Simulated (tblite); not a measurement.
## Geometry relaxation of C5H10AlF3O

The run: geometry relaxation of C5H10AlF3O. Method and program: GFN2-xTB geometry optimisation, gas phase (tblite 0.8.0).

It belongs to a series of runs on one base structure; here: H on C replaced by CF3.

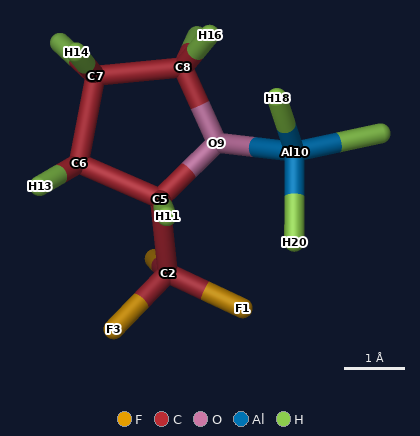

The structure as given in the input (stick view, seen at a tilt; atoms are numbered from 1 in the order of the input). Sticks mark near contacts.

Input file:
```
{"job": {"kind": "relax", "xc": "GFN2-xTB", "basis": "xTB"}, "charge": 0, "multiplicity": 1}
F     -0.489300    -2.693400    -0.798800
C     -1.287800    -1.586000    -0.498300
F     -2.212800    -2.050500     0.446100
F     -1.921300    -1.169400    -1.627500
C     -0.468800    -0.484100     0.170400
C     -1.373100     0.680300     0.472700
C     -0.430600     1.844200     0.311300
C      0.707700     1.320500    -0.490600
O      0.575700    -0.059700    -0.618000
Al     2.082400    -0.890700     0.002400
H     -0.057100    -0.881300     1.112600
H     -2.246800     0.736600    -0.223800
H     -1.715900     0.575600     1.521100
H     -0.091400     2.262500     1.288300
H     -0.984200     2.667100    -0.201100
H      1.670500     1.532600     0.019100
H      0.722100     1.752300    -1.513900
H      2.785700    -0.053800     1.138500
H      3.102500    -1.222700    -1.171900
H      1.627300    -2.269500     0.658300
```

The first line tells a small driver script what to run in tblite; the rest is the geometry in Å.

Run on 1 CPU thread, shared host.

Launched with:
```bash
OMP_NUM_THREADS=1 python <driver script> task.json out
```

What the program printed:
```
step      E/eV     max force
  0    -956.42775    3.379
  1    -956.90193    2.435
  2    -957.11051    1.352
  3    -957.21571    0.740
  4    -957.30971    0.533
  5    -957.33709    0.362
  6    -957.35487    0.343
  7    -957.36805    0.296
  8    -957.37961    0.240
  9    -957.39066    0.258
 10    -957.40409    0.289
 11    -957.42078    0.295
 12    -957.44083    0.333
 13    -957.46167    0.430
 14    -957.48051    0.417
 15    -957.49618    0.289
 16    -957.50858    0.310
 17    -957.52102    0.431
 18    -957.53749    0.501
 19    -957.55791    0.458
 20    -957.57988    0.344
 21    -957.60020    0.305
 22    -957.61552    0.263
 23    -957.62593    0.247
 24    -957.63552    0.241
 25    -957.64608    0.220
 26    -957.65541    0.195
 27    -957.66220    0.170
 28    -957.66413    0.333
 29    -957.67161    0.176
 30    -957.67606    0.147
 31    -957.68335    0.141
 32    -957.68660    0.149
 33    -957.68963    0.122
 34    -957.69196    0.104
 35    -957.69404    0.114
 36    -957.69534    0.100
 37    -957.69675    0.080
 38    -957.69852    0.106
 39    -957.70075    0.101
 40    -957.70304    0.127
 41    -957.70511    0.120
 42    -957.70705    0.088
 43    -957.70903    0.107
 44    -957.71103    0.112
 45    -957.71306    0.117
 46    -957.71523    0.134
 47    -957.71773    0.141
 48    -957.72034    0.114
 49    -957.72269    0.121
 50    -957.72502    0.109
 51    -957.72794    0.132
 52    -957.73150    0.150
 53    -957.73491    0.143
 54    -957.73740    0.098
 55    -957.73916    0.095
 56    -957.74088    0.084
 57    -957.74263    0.084
 58    -957.74410    0.096
 59    -957.74531    0.098
 60    -957.74638    0.083
 61    -957.74731    0.065
 62    -957.74799    0.053
 63    -957.74850    0.066
 64    -957.74898    0.057
 65    -957.74957    0.048
 66    -957.74991    0.042
 67    -957.75020    0.039
 68    -957.75047    0.043
 69    -957.75075    0.046
 70    -957.75098    0.030
 71    -957.75116    0.028
 72    -957.75132    0.029
 73    -957.75148    0.039
 74    -957.75164    0.035
 75    -957.75180    0.030
 76    -957.75198    0.029
 77    -957.75219    0.036
 78    -957.75246    0.051
 79    -957.75275    0.047
 80    -957.75302    0.038
 81    -957.75326    0.032
 82    -957.75345    0.027
 83    -957.75361    0.027
 84    -957.75376    0.033
 85    -957.75389    0.033
 86    -957.75397    0.020
 87    -957.75401    0.012
 88    -957.75404    0.011
 89    -957.75408    0.018
 90    -957.75413    0.023
 91    -957.75418    0.017
 92    -957.75422    0.013
 93    -957.75425    0.014
 94    -957.75430    0.017
 95    -957.75436    0.025
 96    -957.75443    0.025
 97    -957.75449    0.018
 98    -957.75454    0.019
 99    -957.75458    0.020
100    -957.75463    0.023
101    -957.75467    0.018
102    -957.75471    0.013
103    -957.75474    0.013
104    -957.75477    0.017
105    -957.75481    0.020
106    -957.75485    0.018
107    -957.75490    0.018
108    -957.75495    0.019
109    -957.75501    0.019
110    -957.75507    0.021
111    -957.75513    0.021
112    -957.75521    0.018
113    -957.75530    0.020
114    -957.75538    0.022
115    -957.75546    0.020
116    -957.75555    0.024
117    -957.75562    0.019
118    -957.75567    0.016
119    -957.75569    0.013
120    -957.75571    0.010
121    -957.75573    0.011
122    -957.75575    0.009
```

Trajectory as extended XYZ (Å, eV, eV/Å), 5 of the 123 frames kept, from step=0 to step=122:
```
20
Properties=species:S:1:pos:R:3:forces:R:3 step=0 energy=-956.42775
F    -0.4893   -2.6934   -0.7988   -1.5140   1.6710   0.0180
C    -1.2878   -1.5860   -0.4983    0.3550  -1.8460   0.3840
F    -2.2128   -2.0505    0.4461    0.9130   0.6490  -1.6880
F    -1.9213   -1.1694   -1.6275    0.5170  -0.7550   1.2610
C    -0.4688   -0.4841    0.1704   -1.2380  -1.0990   0.6990
C    -1.3731    0.6803    0.4727   -0.9890  -0.0100   0.6580
C    -0.4306    1.8442    0.3113   -1.0900   2.0930   0.7560
C     0.7077    1.3205   -0.4906    1.2370   1.5600  -1.1430
O     0.5757   -0.0597   -0.6180    0.0870  -0.5200  -0.7810
Al    2.0824   -0.8907    0.0024    2.6260  -2.0800   0.4450
H    -0.0571   -0.8813    1.1126   -0.1240  -0.3970   0.0020
H    -2.2468    0.7366   -0.2238    0.6500  -0.0340   0.5710
H    -1.7159    0.5756    1.5211   -0.2440   0.2020  -0.6460
H    -0.0914    2.2625    1.2883   -0.2300  -0.4230  -0.5690
H    -0.9842    2.6671   -0.2011    0.5840  -0.3600   0.2830
H     1.6705    1.5326    0.0191   -0.0820   0.0800  -0.3000
H     0.7221    1.7523   -1.5139    0.1140  -0.1050   0.2970
H     2.7857   -0.0538    1.1385   -0.5430   0.5490   0.0070
H     3.1025   -1.2227   -1.1719   -0.6100   0.5250  -0.2270
H     1.6273   -2.2695    0.6583   -0.4200   0.3010  -0.0250
20
Properties=species:S:1:pos:R:3:forces:R:3 step=30 energy=-957.67606
F    -0.3737   -2.5024   -0.8960   -0.0030   0.0020  -0.0210
C    -1.2271   -1.5604   -0.5145   -0.0350  -0.0400  -0.0190
F    -2.2541   -2.1690    0.0925   -0.0490   0.0180   0.0360
F    -1.7227   -1.0062   -1.6316    0.0260  -0.0080  -0.0670
C    -0.5775   -0.5207    0.4056    0.0100   0.0210   0.0000
C    -1.4155    0.7605    0.5171    0.0010   0.0730   0.0390
C    -0.3750    1.8737    0.3433    0.0890  -0.0280  -0.0200
C     0.6411    1.2039   -0.5757   -0.0350   0.0100  -0.0490
O     0.6702   -0.1498   -0.1326    0.0810  -0.0070  -0.0180
Al    2.3351   -1.0084    0.1523   -0.0250  -0.0040   0.0020
H    -0.3800   -1.0071    1.3655   -0.1180  -0.0840   0.0230
H    -2.1577    0.8052   -0.2810    0.0430   0.0010  -0.0480
H    -1.9469    0.8154    1.4615    0.0200   0.0230   0.1250
H     0.1012    2.1141    1.2944   -0.0700  -0.0070   0.0230
H    -0.8021    2.7795   -0.0875    0.0640  -0.1000   0.0470
H     1.6658    1.5747   -0.4852   -0.0890   0.0380   0.0000
H     0.3209    1.2489   -1.6214    0.0000  -0.0390  -0.0440
H     2.8344   -0.0135    1.2789    0.0390   0.0500  -0.0550
H     2.7871   -0.8086   -1.3402    0.0910   0.0400   0.0070
H     1.8714   -2.4193    0.6516   -0.0390   0.0430   0.0400
20
Properties=species:S:1:pos:R:3:forces:R:3 step=61 energy=-957.74731
F    -0.6137   -2.5847   -0.9371   -0.0190   0.0120  -0.0220
C    -1.3156   -1.4993   -0.6309   -0.0040  -0.0110   0.0150
F    -2.5024   -1.9060   -0.1547    0.0160   0.0010  -0.0100
F    -1.5694   -0.8482   -1.7771    0.0310  -0.0570  -0.0030
C    -0.5960   -0.6059    0.3876    0.0150   0.0140  -0.0100
C    -1.3769    0.7020    0.6185    0.0110  -0.0370   0.0100
C    -0.3205    1.7828    0.3629   -0.0240  -0.0210  -0.0080
C     0.5967    1.0867   -0.6296    0.0080  -0.0240  -0.0200
O     0.6689   -0.2402   -0.1200   -0.0270   0.0290   0.0000
Al    2.4108   -0.8346    0.2496   -0.0030  -0.0200  -0.0080
H    -0.4336   -1.2077    1.2889   -0.0220   0.0150  -0.0390
H    -2.1879    0.7837   -0.1085    0.0120   0.0120   0.0470
H    -1.8054    0.7480    1.6174    0.0400   0.0180  -0.0110
H     0.2348    1.9937    1.2772   -0.0220   0.0410  -0.0050
H    -0.7505    2.6982   -0.0325    0.0110   0.0380   0.0330
H     1.6183    1.4691   -0.6506    0.0240   0.0180   0.0190
H     0.1840    1.0843   -1.6428   -0.0360  -0.0210  -0.0150
H     2.8802    0.3791    1.1474   -0.0110   0.0110   0.0320
H     2.9151   -0.8318   -1.2402   -0.0020  -0.0210   0.0060
H     1.9579   -2.1586    0.9715    0.0020   0.0020  -0.0130
20
Properties=species:S:1:pos:R:3:forces:R:3 step=92 energy=-957.75422
F    -0.6358   -2.6011   -0.9321   -0.0060   0.0030  -0.0030
C    -1.3088   -1.4898   -0.6530   -0.0050   0.0030   0.0000
F    -2.5180   -1.8535   -0.2007   -0.0050  -0.0070   0.0030
F    -1.5134   -0.8486   -1.8135   -0.0060  -0.0010   0.0000
C    -0.5803   -0.6107    0.3715    0.0020   0.0020  -0.0010
C    -1.3533    0.6898    0.6563    0.0020   0.0060   0.0020
C    -0.3248    1.7845    0.3467   -0.0030   0.0080   0.0010
C     0.5797    1.0916   -0.6617   -0.0080   0.0030   0.0010
O     0.6734   -0.2320   -0.1493    0.0060   0.0000   0.0040
Al    2.3976   -0.8361    0.2786   -0.0020   0.0030   0.0070
H    -0.4012   -1.2326    1.2544    0.0020  -0.0080  -0.0060
H    -2.2156    0.7701   -0.0073    0.0050  -0.0020   0.0010
H    -1.7063    0.7310    1.6838   -0.0020  -0.0070   0.0020
H     0.2501    2.0267    1.2409    0.0010   0.0010   0.0000
H    -0.7827    2.6890   -0.0438    0.0030   0.0070  -0.0110
H     1.5968    1.4862   -0.7018   -0.0050  -0.0070   0.0050
H     0.1431    1.0788   -1.6654    0.0010   0.0000  -0.0100
H     2.8296    0.3794    1.1967    0.0050   0.0000   0.0030
H     2.9526   -0.8568   -1.1913    0.0040   0.0030   0.0050
H     1.9121   -2.1554    0.9880    0.0080  -0.0060  -0.0030
20
Properties=species:S:1:pos:R:3:forces:R:3 step=122 energy=-957.75575
F    -0.6645   -2.5755   -0.9919    0.0020   0.0020  -0.0040
C    -1.3319   -1.4740   -0.6644   -0.0010  -0.0010   0.0030
F    -2.5264   -1.8544   -0.1871   -0.0010   0.0020   0.0000
F    -1.5724   -0.8043   -1.8018   -0.0030  -0.0040   0.0010
C    -0.5781   -0.6211    0.3653    0.0040  -0.0020   0.0010
C    -1.3339    0.6838    0.6781    0.0030  -0.0090   0.0000
C    -0.3212    1.7789    0.3175    0.0030  -0.0030  -0.0040
C     0.5819    1.0696   -0.6816    0.0020  -0.0070  -0.0050
O     0.6758   -0.2491   -0.1571   -0.0050   0.0070   0.0030
Al    2.4022   -0.8209    0.3138    0.0010   0.0000  -0.0030
H    -0.3988   -1.2622    1.2344    0.0000   0.0020   0.0010
H    -2.2279    0.7596    0.0580   -0.0020   0.0050  -0.0020
H    -1.6363    0.7286    1.7216   -0.0010   0.0020   0.0010
H     0.2603    2.0601    1.1955    0.0030  -0.0020   0.0030
H    -0.7940    2.6638   -0.1000   -0.0020   0.0040   0.0040
H     1.5998    1.4620   -0.7236   -0.0040   0.0020  -0.0030
H     0.1477    1.0462   -1.6864    0.0030   0.0040  -0.0010
H     2.7801    0.3791    1.2747   -0.0010   0.0040   0.0000
H     2.9998   -0.7881   -1.1398    0.0000   0.0000   0.0050
H     1.9325   -2.1714    0.9717   -0.0020  -0.0040   0.0010
```

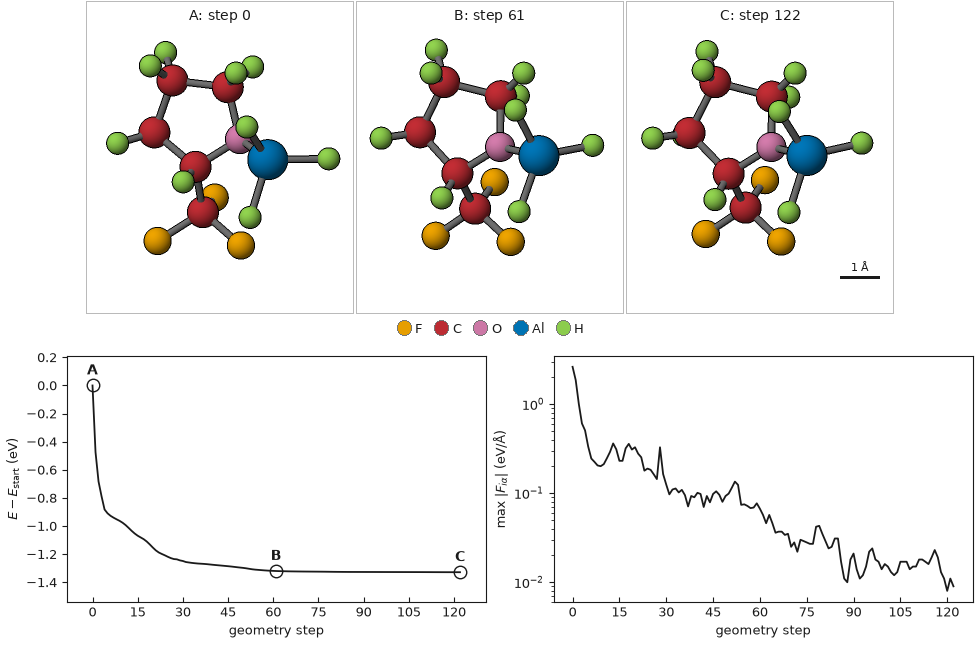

Frames of the relaxation (ball-and-stick view, seen at a tilt) above the curves, on which the letters mark them (steps are counted from 0).

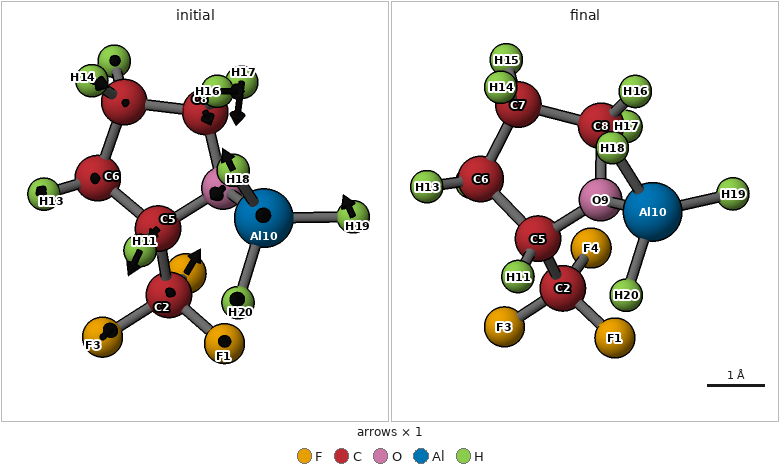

Before (left) and after (right) the relaxation, at one scale (ball-and-stick view, seen at a tilt). The black arrows give the displacements, at true length. The atom that moves furthest after the best rigid fit is H17 (0.92 Å). Largest moves by element: H 0.92 Å, F 0.73 Å, O 0.50 Å, Al 0.45 Å, C 0.33 Å. Distances before and after: F1–C2 1.398 → 1.329 Å, C2–F3 1.401 → 1.341 Å, O9–Al10 1.829 → 1.879 Å, C5–C6 1.505 → 1.540 Å. Among the angles that change: C5–O9–Al10 106.9° → 130.2°, O9–Al10–H19 111.9° → 96.4°, O9–Al10–H18 111.8° → 98.1°. The energy falls by 1.328 eV in 122 geometry steps. Largest force component: 2.6 eV/Å at the start, 0.009 eV/Å at the end. (Atoms are counted from 1 in the order of the input.)

Summary:

```tsv
quantity	value
outcome	converged
total energy	−957.7557 eV
wall time	0.88 s
peak memory	0.18 GiB
```

Hardware used: one thread of Arm Neoverse V2. The machine was shared with other jobs.
